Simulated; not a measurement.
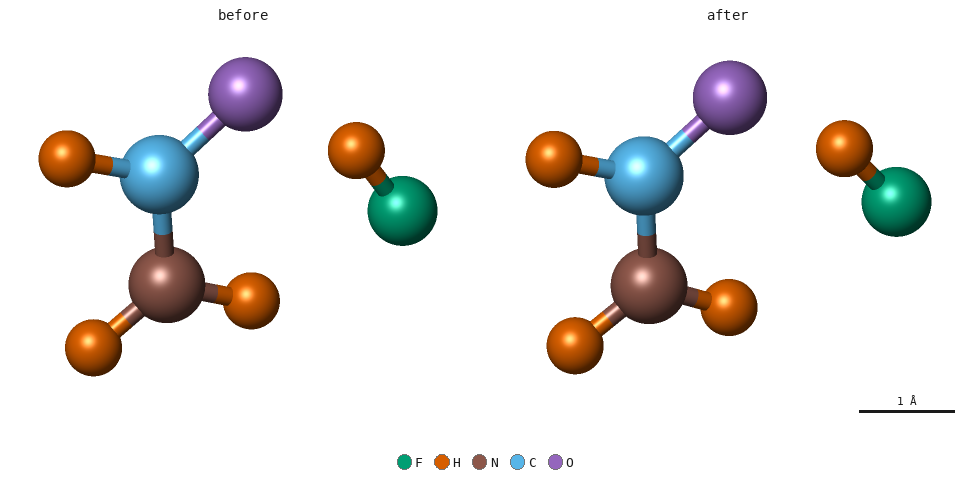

The structure of CH4FNO before (left) and after (right) a relaxation, at one scale.

Style: ball-and-stick. Shown at a tilt.

Computed with RKS PBE0-D4/def2-TZVP. Set-up: force threshold 0.005 eV/Å; at most 200 steps.

> Describe what moved and what it gained.

Over 8 geometry steps the energy falls by 1.46 kcal/mol. The largest force component goes from 0.93 to 0.0048 eV/Å. The largest move after the best rigid fit is that of the F atom, 0.13 Å. Largest moves by element: F 0.13 Å, H 0.10 Å, O 0.04 Å, N 0.03 Å, C 0.02 Å. Among the contacts that change: H–N 1.036 → 1.013 Å, C–H 1.121 → 1.100 Å, F–H 0.985 → 0.964 Å, C–O 1.241 → 1.223 Å. Bond angles that change, for instance: C–N–H 116.0° → 118.9°, H–N–H 122.3° → 120.3°.

Run time: the PBE0-D4/def2-TZVP relaxation behind this (8 atoms in its input) took 12 s of wall time on 4 threads of Arm Neoverse V2. The host was shared, so the time is rough. The program was a development build.
